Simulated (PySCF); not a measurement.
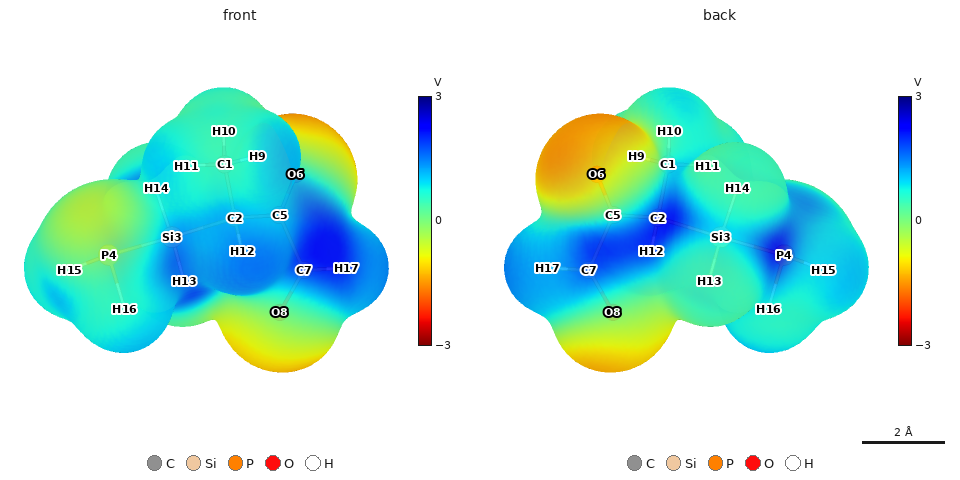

Figure 1: C$_{4}$H$_{9}$O$_{2}$PSi. The electrostatic potential painted on the density surface at 0.004 e/bohr³, seen from the front and from behind; red is negative and blue positive.

Geometry: GFN2-xTB.

Level of theory: B3LYP/def2-SVPD, SCF density, gas phase (PySCF 2.14.0).

```xyz
17

C    -0.1328   -1.8797    0.3767
C    -0.3317   -0.3729    0.4015
Si    0.8613    0.4772   -0.8720
P     2.8802    0.1086    0.0288
C    -1.6718    0.0495   -0.0351
O    -2.4153   -0.5782   -0.7601
C    -2.0643    1.4345    0.4436
O    -1.2728    2.2835    0.7549
H    -0.6904   -2.3494    1.1858
H    -0.4965   -2.2851   -0.5644
H     0.9197   -2.1350    0.4908
H    -0.1099    0.0440    1.3854
H     0.5043    1.8740   -1.1192
H     0.7638   -0.2748   -2.1274
H     3.5611    0.8075   -0.9516
H     2.8439    1.2045    0.8764
H    -3.1557    1.6040    0.4759
```

Q: Describe the electrostatic potential map.

A: The most negative region (about −1.5 V) lies over O6, the most positive (about +2.2 V) over Si3, C5 and C7. O6 is a likely acceptor of a hydrogen bond.

Q: What dipole moment does the calculation give?

A: Its dipole moment is 1.37 D.

Run time: the TDDFT B3LYP/def2-SVPD run behind this (17 atoms in its input) took 75 s of wall time on one thread of Arm Neoverse V1, with a peak memory of 0.93 GiB. The host was shared with other jobs.
